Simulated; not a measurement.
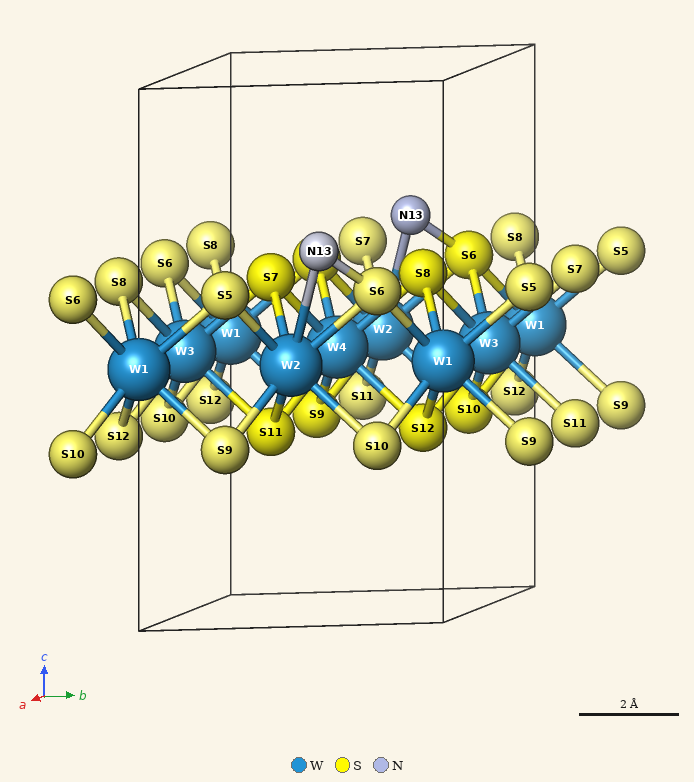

**Figure 1.** The structure as given in the input (ball-and-stick view of the cell of the calculation, with the vacuum cut short, seen slightly off an axis; neighbours outside the cell are drawn fainter; atoms are numbered from 1 in the order of the input). An atom can appear more than once, as a periodic image.

**Geometry relaxation, with input and output: W₄S₈N (part 1 of 3)**

W₄S₈N (slab, 13 atoms in the cell), computed with DFT PBE+D3(BJ), scalar-relativistic, plane waves, PAW, PAW set soft_1, spin-polarised.

The input holds or restrains some coordinates. Forces given for the steps count only the free coordinates. Figures and captions count atoms from 1; the log counts them from 0 in places.

**The input**
```yaml
crystal:
  lattice:
    - [6.3191888688, -1.0e-10, 0.0]
    - [-3.1595944344, 5.4725780917, 0.0]
    - [0.0, 0.0, 18.6518815656]
  atoms:
    - { symbol: W, position: [0.0, 0.0, 0.2989478977] }
    - { symbol: W, position: [0.0, 0.5, 0.2989478977] }
    - { symbol: W, position: [0.5, 0.0, 0.2989478977] }
    - { symbol: W, position: [0.5, 0.5, 0.2989478977] }
    - { symbol: S, position: [0.1666666667, 0.3333333333, 0.3834402197] }
    - { symbol: S, position: [0.1666666667, 0.8333333333, 0.3834402197] }
    - { symbol: S, position: [0.6666666667, 0.3333333333, 0.3834402197] }
    - { symbol: S, position: [0.6666666667, 0.8333333333, 0.3834402197] }
    - { symbol: S, position: [0.1666666667, 0.3333333333, 0.2144555758] }
    - { symbol: S, position: [0.1666666667, 0.8333333333, 0.2144555758] }
    - { symbol: S, position: [0.6666666667, 0.3333333333, 0.2144555758] }
    - { symbol: S, position: [0.6666666667, 0.8333333333, 0.2144555758] }
    - { symbol: "N", position: [0.25, 0.6666666667, 0.431785558], spin: 3.0 }
basis:
  ecutwfc: 420
kpoints:
  mp_grid: { grid: [6, 6, 1] }
hamiltonian:
  xc: pbe
  pseudopotentials: { kind: paw, paw: { folder: soft_1 } }
  dispersion: d3bj
scf:
  occupations: { method: gaussian, width: 0.05 }
output:
  forces: true
  eigenvalues: true
  populations: true
magnetization:
  spin_polarized: true
relax:
  adjacent_minimum: "off"
  f_tol: 0.025
  max_steps: 16
  constraints:
    - { sites: [0, 1, 2, 3, 4, 5, 6, 7, 8, 9, 10, 11] }
    - { sites: [12], fix: xy }
efield:
  axis: 3
  dipole_correction: true
  ramp_width: 0.04
```

Launch command:
```bash
dft run input.yaml --threads 4 --pin off --max-ram 12288MiB --backend cpu --events-out ev --progress --plain --runs-dir out
```

**Output**
```
Engine: dft, aarch64-unknown-linux-gnu
Pseudopotentials: kind: paw
Pseudopotential: W, paw, valence charge 14, recommended cutoff 420 eV (normal), [file]
Pseudopotential: S, paw, valence charge 6, recommended cutoff 420 eV (normal), [file]
Pseudopotential: N, paw, valence charge 5, recommended cutoff 420 eV (normal), [file]
Functional definition: PBE
  parameter kappa = 0.804
  parameter beta = 0.06672455060314922
  exchange = pbe_x(kappa = kappa, mu = beta*pi^2/3)
  correlation = pbe_c(beta = beta)
Crystal: 13 atoms, lattice volume = 645.024 Å³
Basis set: ecut = 420 eV, 12639 PW (Γ), exchange–correlation on 90×90×250 points (8 copies of the dense FFT grid, shifted against one another)
Bands: 69, of which v1, the nominal top of the filled ones, is band 55 counted from 1 (54 counted from 0)
Symmetry: 1 space group operations
k-points: 20 of 36 (time reversal used)
Non-local potential: W, projectors of the file, l = 0: 3, l = 1: 2, l = 2: 2, l = 3: 1
Non-local potential: S, projectors of the file, l = 0: 2, l = 1: 2, l = 2: 1
Non-local potential: N, projectors of the file, l = 0: 2, l = 1: 2, l = 2: 1
PAW form: soft (Blöchl's): semilocal exchange-correlation on the pseudo side does not see the compensation charge
PAW one-centre angular grid: W, 590 points (default); XC on 64 Gauss nodes
PAW one-centre angular grid: S, 110 points (default); XC on 64 Gauss nodes
PAW one-centre angular grid: N, 110 points (default); XC on 64 Gauss nodes
Initial density: superposition of atomic densities (neutral atoms: chi_scale 0, normalization atom)
Starting moments: Σ|m| = 3 μB on 1 of 13 sites
Initial wavefunctions: pseudopotential atomic-orbital guess
Functional: x = pbe(κ = 0.804, μ = 0.2195149727645171), c = pbe(β = 0.06672455060314922)
SCF iter   1: F=—  HF=-49151.466720 eV  |F-HF|=—  |Δ(HF+E_count)|=         —  Δρ=1.83e-2 (↑1.56e-2 ↓1.83e-2)  dr2=5.54e0  dr2_m=6.14e-1  M=2.671 μB ∫|m|=2.709 μB  β_m=1.00  ethr=3.10e-3  p=-0.000 e·Å  D=-1.75e-7 V/Å  ΔV_dip=0.00 eV  dr2_dipole=3.76e-2  V_vac-E_F(+/−)=5.37/5.37 eV  ⟨swp⟩=13.0  Hψ=16521  notcnv=0
Mixer restart at iter 1: flushing history
efield: sawtooth ramp at fractional position 0.8031 (placed from the atoms, in the widest stretch of the axis that holds none; the zero of the levels goes with the place), width 0.0400; the density the first Hamiltonian is built on has a dipole p = -0.000 e·Å; the dipole correction subtracts the counter field D = -1.75e-7 V/Å, which shifts the + side's vacuum level by +0.00 eV against the − side's; the planar-averaged density in the ramp window peaks in size at 3.0e-7 e/Å³
preconditioner: auto → LDOS  [metal: Δε(μ)=0.002 eV  Ē_g=8.952 eV  σ=0.050 eV  W_gap=0.03  n_scr=84 (ndim 8)  ℏωp=12.8 eV  f_vac=0.625  D(μ)=5.86/eV (n_scr^D=24)]
spin=Collinear: LDOS preconditioning applied to the charge; magnetization (m = ρ↑ − ρ↓) channel mixes plain (no charge-response kernel on spin).
SCF iter   2: F=—  HF=-49151.317310 eV  |F-HF|=—  |Δ(HF+E_count)|=   1.49e-1  Δρ=1.03e-2 (↑8.92e-3 ↓1.03e-2)  dr2=1.68e0  dr2_m=1.40e-1  M=2.089 μB ∫|m|=2.179 μB  β_m=0.45  ethr=3.10e-3  p=-0.054 e·Å  D=-1.52e-2 V/Å  ΔV_dip=0.28 eV  dr2_dipole=2.07e-2  V_vac-E_F(+/−)=5.19/4.90 eV  ⟨swp⟩=2.0  Hψ=4758  notcnv=0  defer=292
density mixer auto → msr1: a metal under ldos (density of states about μ 0.49 of a free-electron gas's, 84 screened modes)
SCF iter   3: F=—  HF=-49151.696807 eV  |F-HF|=—  |Δ(HF+E_count)|=   3.79e-1  Δρ=6.11e-3 (↑5.68e-3 ↓6.11e-3)  dr2=2.78e-1  dr2_m=1.14e-1  M=1.296 μB ∫|m|=1.509 μB  β_m=0.72  ethr=1.54e-3  p=-0.074 e·Å  D=-2.08e-2 V/Å  ΔV_dip=0.39 eV  dr2_dipole=4.17e-4  V_vac-E_F(+/−)=5.04/4.65 eV  ⟨swp⟩=3.2  Hψ=4929  notcnv=0  defer=292
SCF iter   4: F=—  HF=-49152.071196 eV  |F-HF|=—  |Δ(HF+E_count)|=         —  Δρ=3.97e-3 (↑3.05e-3 ↓3.97e-3)  dr2=2.32e-1  dr2_m=5.09e-2  M=1.000 μB ∫|m|=1.163 μB  β_m=0.72  ethr=2.55e-4  p=-0.082 e·Å  D=-2.31e-2 V/Å  ΔV_dip=0.43 eV  dr2_dipole=1.01e-3  V_vac-E_F(+/−)=5.22/4.79 eV  ⟨swp⟩=3.0  Hψ=5134  notcnv=0  defer=292
SCF iter   5: F=—  HF=-49152.071813 eV  |F-HF|=—  |Δ(HF+E_count)|=   6.17e-4  Δρ=1.84e-3 (↑1.83e-3 ↓1.84e-3)  dr2=2.67e-1  dr2_m=1.19e-3  M=1.000 μB ∫|m|=1.126 μB  β_m=0.61  ethr=2.13e-4  p=-0.124 e·Å  D=-3.48e-2 V/Å  ΔV_dip=0.65 eV  dr2_dipole=6.54e-3  V_vac-E_F(+/−)=5.36/4.71 eV  ⟨swp⟩=3.0  Hψ=4912  notcnv=0  defer=292
SCF iter   6: F=—  HF=-49152.042118 eV  |F-HF|=—  |Δ(HF+E_count)|=   2.97e-2  Δρ=7.28e-4 (↑7.28e-4 ↓6.77e-4)  dr2=3.65e-2  dr2_m=6.61e-4  M=1.000 μB ∫|m|=1.120 μB  β_m=0.53  ethr=2.13e-4  p=-0.090 e·Å  D=-2.52e-2 V/Å  ΔV_dip=0.47 eV  dr2_dipole=4.33e-3  V_vac-E_F(+/−)=5.34/4.87 eV  ⟨swp⟩=3.2  Hψ=4470  notcnv=0  defer=298
SCF iter   7: F=—  HF=-49152.038635 eV  |F-HF|=—  |Δ(HF+E_count)|=   3.48e-3  Δρ=3.95e-4 (↑3.95e-4 ↓3.72e-4)  dr2=6.63e-3  dr2_m=3.47e-4  M=1.000 μB ∫|m|=1.117 μB  β_m=0.50  ethr=3.35e-5  p=-0.107 e·Å  D=-3.01e-2 V/Å  ΔV_dip=0.56 eV  dr2_dipole=1.73e-5  V_vac-E_F(+/−)=5.33/4.77 eV  ⟨swp⟩=2.0  Hψ=3977  notcnv=0  defer=298
SCF iter   8: F=—  HF=-49152.038222 eV  |F-HF|=—  |Δ(HF+E_count)|=   4.13e-4  Δρ=1.93e-4 (↑1.93e-4 ↓1.84e-4)  dr2=7.22e-4  dr2_m=1.58e-4  M=1.000 μB ∫|m|=1.114 μB  β_m=0.52  ethr=6.08e-6  p=-0.104 e·Å  D=-2.93e-2 V/Å  ΔV_dip=0.55 eV  dr2_dipole=1.23e-4  V_vac-E_F(+/−)=5.34/4.79 eV  ⟨swp⟩=2.4  Hψ=4098  notcnv=0  defer=298
SCF iter   9: F=—  HF=-49152.038338 eV  |F-HF|=—  |Δ(HF+E_count)|=   1.16e-4  Δρ=1.25e-4 (↑1.10e-4 ↓1.25e-4)  dr2=1.69e-4  dr2_m=6.70e-5  M=1.000 μB ∫|m|=1.112 μB  β_m=0.49  ethr=6.62e-7  p=-0.107 e·Å  D=-3.01e-2 V/Å  ΔV_dip=0.56 eV  dr2_dipole=4.17e-7  V_vac-E_F(+/−)=5.34/4.78 eV  ⟨swp⟩=2.1  Hψ=4195  notcnv=0  defer=298
SCF iter  10: F=—  HF=-49152.038380 eV  |F-HF|=—  |Δ(HF+E_count)|=   4.25e-5  Δρ=5.93e-5 (↑5.77e-5 ↓5.93e-5)  dr2=1.03e-5  dr2_m=1.86e-5  M=1.000 μB ∫|m|=1.110 μB  β_m=0.61  ethr=1.55e-7  p=-0.107 e·Å  D=-3.01e-2 V/Å  ΔV_dip=0.56 eV  dr2_dipole=5.29e-8  V_vac-E_F(+/−)=5.34/4.78 eV  ⟨swp⟩=2.7  Hψ=4336  notcnv=0  defer=298
SCF iter  11: F=—  HF=-49152.038397 eV  |F-HF|=—  |Δ(HF+E_count)|=   1.68e-5  Δρ=3.41e-5 (↑3.18e-5 ↓3.41e-5)  dr2=1.37e-5  dr2_m=5.24e-6  M=1.000 μB ∫|m|=1.109 μB  β_m=0.66  ethr=9.47e-9  p=-0.108 e·Å  D=-3.02e-2 V/Å  ΔV_dip=0.56 eV  dr2_dipole=1.48e-7  V_vac-E_F(+/−)=5.34/4.78 eV  ⟨swp⟩=3.0  Hψ=5718  notcnv=0  defer=298
SCF iter  12: F=—  HF=-49152.038402 eV  |F-HF|=—  |Δ(HF+E_count)|=   4.77e-6  Δρ=1.99e-5 (↑1.99e-5 ↓1.95e-5)  dr2=1.31e-5  dr2_m=1.31e-6  M=1.000 μB ∫|m|=1.108 μB  β_m=0.57  ethr=9.47e-9  p=-0.108 e·Å  D=-3.02e-2 V/Å  ΔV_dip=0.56 eV  dr2_dipole=2.63e-7  V_vac-E_F(+/−)=5.34/4.78 eV  ⟨swp⟩=2.7  Hψ=4364  notcnv=0  defer=298
SCF iter  13: F=—  HF=-49152.038401 eV  |F-HF|=—  |Δ(HF+E_count)|=   5.41e-7  Δρ=9.99e-6 (↑8.49e-6 ↓9.99e-6)  dr2=1.90e-6  dr2_m=3.70e-7  M=1.000 μB ∫|m|=1.108 μB  β_m=0.56  ethr=9.47e-9  p=-0.107 e·Å  D=-3.01e-2 V/Å  ΔV_dip=0.56 eV  dr2_dipole=9.11e-8  V_vac-E_F(+/−)=5.34/4.78 eV  ⟨swp⟩=13.9  Hψ=13806  notcnv=0
SCF iter  14: F=-49152.038402 eV  HF=-49152.038402 eV  |F-HF|=4.33e-8  |Δ(HF+E_count)|=   7.24e-7  Δρ=4.62e-6 (↑4.47e-6 ↓4.62e-6)  dr2=3.67e-7  dr2_m=9.02e-8  M=1.000 μB ∫|m|=1.108 μB  ethr=1.74e-9  p=-0.107 e·Å  D=-3.01e-2 V/Å  ΔV_dip=0.56 eV  dr2_dipole=2.99e-8  V_vac-E_F(+/−)=5.34/4.78 eV  ⟨swp⟩=4.9  Hψ=8283  notcnv=0
SCF 1 converged in 14 iterations: F = -49152.038402 eV  dr2 = 3.67e-7
  greatest PAW one-centre occupation: 0.999 electrons in one spin orbital (limit 2), on the W atom at site 3 (counted from 0), in its partial waves of l = 0
relax step   1: F+E_penalty+E_count = -49152.03840173 eV  Δ(F+E_penalty+E_count) = +0.000e0 eV  max|allowed force component| = 2.274e0 eV/Å  Δτ_max = 0.0000 Å  (14 SCF iters, dr2 threshold 1.56e-5 eV, accepted)
Initial density: handed on by an earlier stage of this run
Starting moments: Σ|m| = 3 μB on 1 of 13 sites; this step starts from the density that it was given
Initial wavefunctions: those handed on with the density
iter 1 solved again at ethr=2.89e-5 eV; its pass at ethr=3.10e-3 eV (dr2=3.15e-2 eV) is discarded
```

Cost: a run of the PBE+D3(BJ) relaxation behind this (13 atoms in its input) needed 2.8 min on 4 threads of Intel Xeon Platinum 8488C (Sapphire Rapids), with a peak memory of 2.2 GiB. The host was shared, and the program was a development build.
